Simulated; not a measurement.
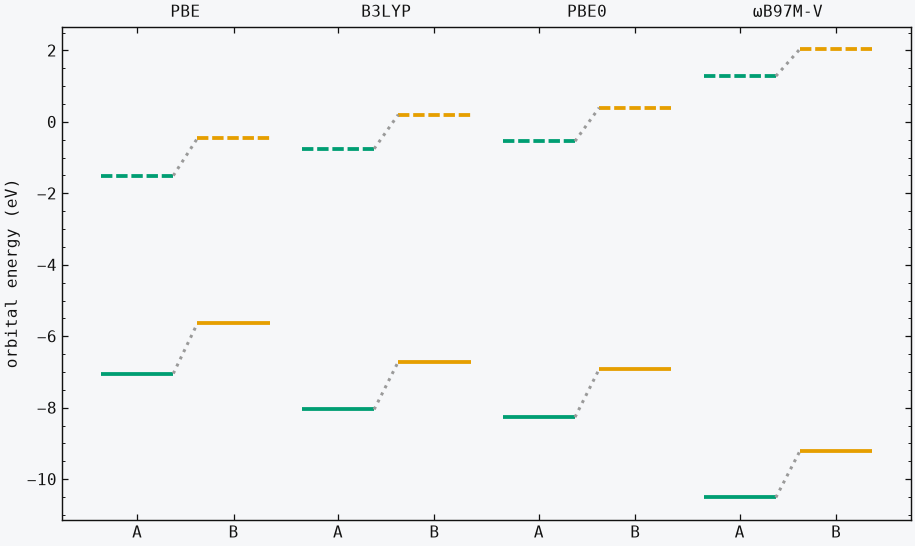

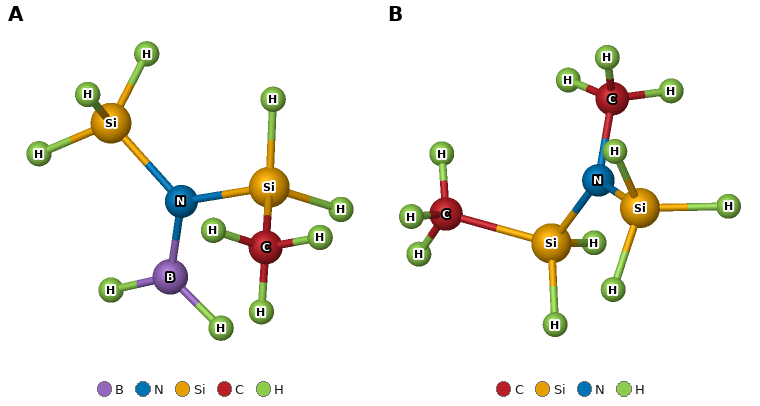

One change: A, CH₁₀BNSi₂ (SMILES BN([SiH3])[SiH2]C), becomes B, C₂H₁₁NSi₂ (SMILES C[SiH2]N(C)[SiH3]). BH₂ on N is replaced by CH₃. HOMO (solid) and LUMO (dashed) computed in def2-TZVPP at PBE0-D4/def2-TZVP geometries, both minima by their frequencies, gas phase. Empty levels above zero depend strongly on the basis.

**What does the change do to HOMO and LUMO?**

PBE: the HOMO rises by 1.41 eV, the LUMO rises by 1.04 eV, and the separation goes from 5.54 to 5.18 eV. B3LYP: the HOMO rises by 1.34 eV, the LUMO rises by 0.96 eV, and the separation goes from 7.30 to 6.92 eV. PBE0: the HOMO rises by 1.34 eV, the LUMO rises by 0.94 eV, and the separation goes from 7.72 to 7.32 eV. ωB97M-V: the HOMO rises by 1.30 eV, the LUMO rises by 0.76 eV, and the separation goes from 11.79 to 11.25 eV.

**Do the functionals agree on the effect?**

They agree on the direction for both levels; the HOMO shift lies between 1.30 and 1.41 eV and the LUMO shift between 0.76 and 1.04 eV, while the separations themselves differ by up to 6.3 eV between functionals.

Known limits of this run: one conformer of each flexible molecule.
